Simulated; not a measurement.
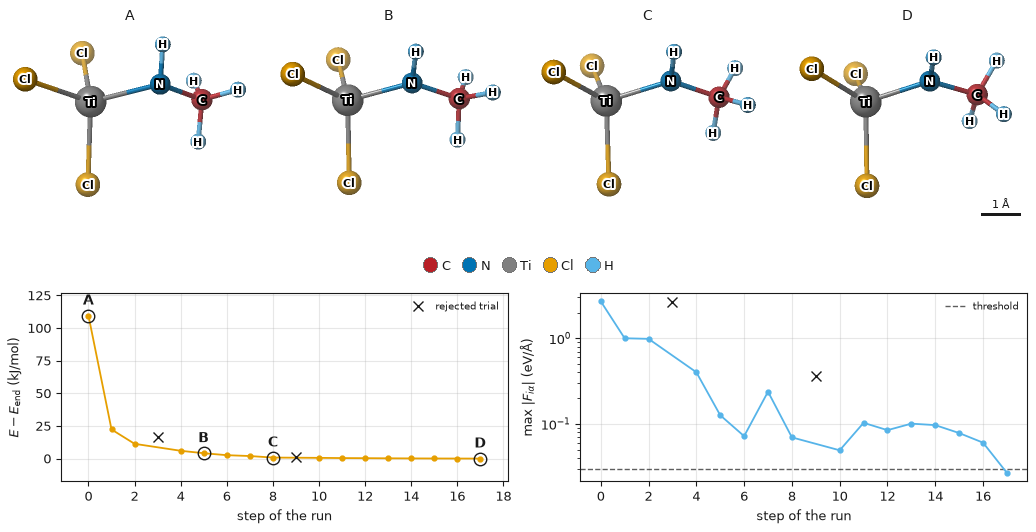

Frames of a relaxation of CH4Cl3NTi (coarse preliminary run), marked on the history of the run. The picture is a ball-and-stick view, seen at a tilt.

The start comes from a force field.

Computed with RKS PBE-D4/def2-SVP. Set-up: force threshold 0.03 eV/Å; at most 200 steps.

Question: Describe the path.

Answer: The largest moves after the best rigid fit, 0.99 Å, are those of H atoms. Largest moves by element: H 0.99 Å, Cl 0.56 Å, N 0.42 Å, C 0.16 Å, Ti 0.05 Å. Some distances before and after: H–Ti 2.950 → 3.644 Å, N–Ti 2.079 → 1.841 Å, Cl–Ti 2.359 → 2.206 Å, Cl–Ti 2.346 → 2.195 Å. Among the angles between lasting bonds that change: C–N–Ti 108.5° → 125.5°, Ti–N–H 108.2° → 119.6°, C–N–H 106.3° → 114.9°. The energy falls by 109.5 kJ/mol in 15 accepted moves (17 points after the start). Largest force component: 2.7 eV/Å at the start, 0.027 eV/Å at the end. The line search rejected the trial steps at points 3, 9 of the run, counted from 0. Cost: 44 s on 4 threads of Arm Neoverse V2 (shared host). From step 0 to 5: the N atom moves most (0.37 Å), energy −105.4 kJ/mol. From step 5 to 8: an H atom moves most (0.43 Å), energy −3.34 kJ/mol. From step 8 to 17: an H atom moves most (0.43 Å), energy −0.78 kJ/mol.

```tsv
step	E − E(0), kJ/mol	largest force component, eV/Å	note
0	0.00	2.7041	
1	-87.22	1.0021	
2	-98.22	0.9866	
3	-93.22	2.6589	rejected
4	-103.57	0.4024	
5	-105.43	0.1267	
6	-106.93	0.0722	
7	-107.59	0.2384	
8	-108.77	0.0699	
9	-108.45	0.3604	rejected
10	-108.99	0.0494	
11	-109.15	0.1033	
12	-109.23	0.0848	
13	-109.34	0.1010	
14	-109.41	0.0971	
15	-109.47	0.0785	
16	-109.51	0.0606	
17	-109.55	0.0269
```
